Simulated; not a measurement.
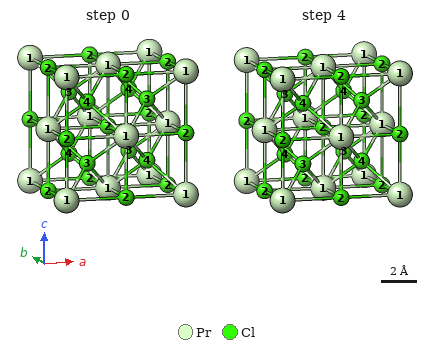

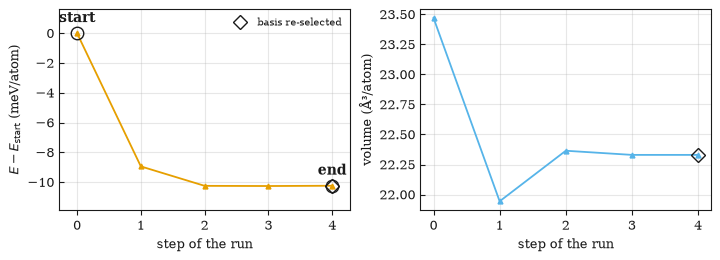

First and last geometry of a relaxation of a crystal of PrCl3 (a generated structure, set up in Fm-3m), with the history of the run. A ball-and-stick model of the conventional cell (4 times the calculation's cell), seen slightly off an axis. Lengths and directions refer to the drawn axes.

Computed with DFT PBE, scalar-relativistic, plane waves, PAW; 4f electrons in the core of a trivalent norm-conserving potential.

Input
```yaml
crystal:
  lattice:
    - [0.0, 3.60730534, 3.60730534]
    - [3.60730534, 0.0, 3.60730534]
    - [3.60730534, 3.60730534, 0.0]
  atoms:
    - { symbol: Pr, position: [0.0, 0.0, 0.0] }
    - { symbol: Cl, position: [0.5, 0.5, 0.5] }
    - { symbol: Cl, position: [0.25, 0.25, 0.25] }
    - { symbol: Cl, position: [0.75, 0.75, 0.75] }
basis:
  ecutwfc: 660
kpoints:
  mp_grid: { grid: [8, 8, 8] }
hamiltonian:
  xc: pbe
  pseudopotentials:
    kind: paw
    paw: { Pr: "pseudopotentials/pbe/nc/lanthanide_3plus/Pr.nc.paw" }
scf:
  occupations: { method: gaussian, width: 0.02 }
output:
  forces: true
  stress: true
  eigenvalues: true
  write_density: true
  write_potential: true
  elf: true
  volumetric_format: npy
relax:
  adjacent_minimum: "off"
  f_tol: 0.01
  max_steps: 80
  cell: { stress_tol: 0.05 }
```

Command:
```bash
dft run input.yaml --threads 1 --pin off --max-ram 2560MiB --backend cpu --events-out ev --progress --plain --runs-dir out
```

What do the curves and the structures tell?

It converged. Over 3 accepted moves (4 points after the start) the energy falls by 10.2 meV per atom. All forces vanish by symmetry, so only the cell relaxes. Pressure: −2.75 GPa at the start and 0.00 GPa at the end. The SCF was repeated once at an unchanged geometry on a basis and grid sized afresh for the cell, which shifted the energy by less than 0.05 meV per atom at most. No atom moves by more than 0.005 Å relative to the cell. The volume changes by −4.9 %, with a = b = c 7.215 → 7.096 Å (−1.6 %). Near-neighbour distances that change, for instance: Pr1–Cl2 3.607 → 3.548 Å, Pr1–Cl3 3.124 → 3.073 Å. The space group stays Fm-3m (No. 225).

```csv
step,"E − E(0), meV/atom","pressure, GPa","volume, Å³/atom",note
0,0.00,-2.75,23.470,
1,-8.94,1.12,21.944,
2,-10.25,-0.10,22.365,
3,-10.26,0.00,22.330,
4,-10.24,0.00,22.330,"same geometry, new basis"
```

Run time: the PBE cell relaxation behind this (4 atoms in its input) took 57 s (wall time) on one thread of Intel Xeon at 2.5 GHz (Skylake/Cascade Lake), with a peak memory of 0.45 GiB. The host was shared, so the time is rough. The program was a development build.
